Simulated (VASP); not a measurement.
# States at the surface and inside: Ta(100)

A slab of 9 layers with Ta(100) faces, relaxed. Calculated in VASP with the PBE functional (a plane-wave cutoff of 320 eV and 9 × 9 × 1 k-points). The curves give the density of states an atom of a layer. Energies come in steps of 0.2 eV.

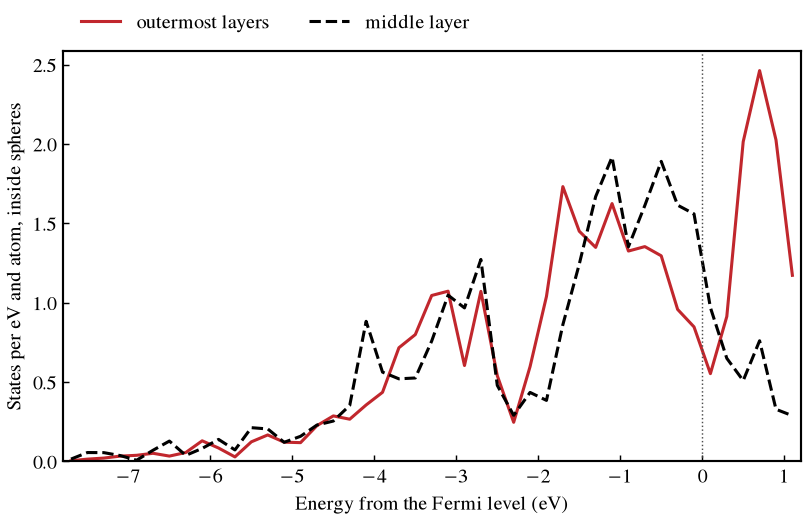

On average between 0 and 1 eV the outermost layers have 1.6 states per eV and atom, the middle layer 0.64. Spin–orbit coupling is left out.

Measured cost: 38 s on 4 MPI ranks of Intel Xeon Platinum 8259CL at 2.50GHz (Skylake/Cascade Lake), shared host (VASP, SCF, PBE, Ta, 9 atoms, k-mesh 9×9×1, cutoff 320 eV).
